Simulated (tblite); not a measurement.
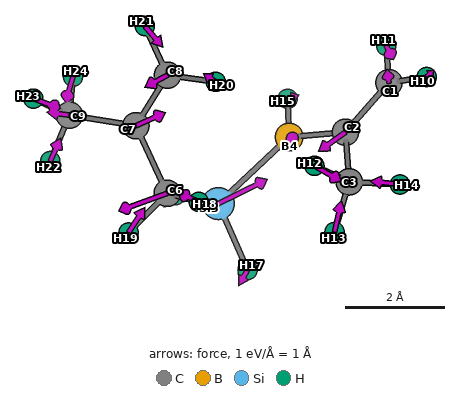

Starting geometry of C7H15BSi with the computed forces as purple arrows. A ball-and-stick model, seen at a tilt.

All numbers below come from tblite 0.8.0, GFN2-xTB geometry optimisation, gas phase. 

> What follows when this structure is relaxed?

It isn't relaxed: the largest force vector, on a C atom, is 1.45 eV/Å. The final displacements have little in common with the starting forces (cosine between the two patterns 0.22). After 123 geometry steps the energy has fallen by 28.5 kJ/mol. An H atom moves most after the best rigid fit: 1.15 Å. By element the largest moves are H 1.15 Å, C 0.21 Å, Si 0.18 Å, B 0.17 Å. Among the contacts that change: C–Si 1.871 → 1.931 Å, C–H 1.117 → 1.089 Å, B–C 1.575 → 1.552 Å, C–C 1.521 → 1.505 Å. Bond angles that change, for instance: B–Si–H 109.4° → 117.7°, B–Si–H 109.0° → 116.4°, H–Si–H 109.3° → 102.7°. Among other motions, groups turn about C–C by about 55°, C–C by about 25°.

The GFN2-xTB geometry optimisation behind this (24 atoms in its input) needed 2.2 s of wall time on one thread of Arm Neoverse N1, with a peak memory of 0.18 GiB. The host was shared, so the time is rough.
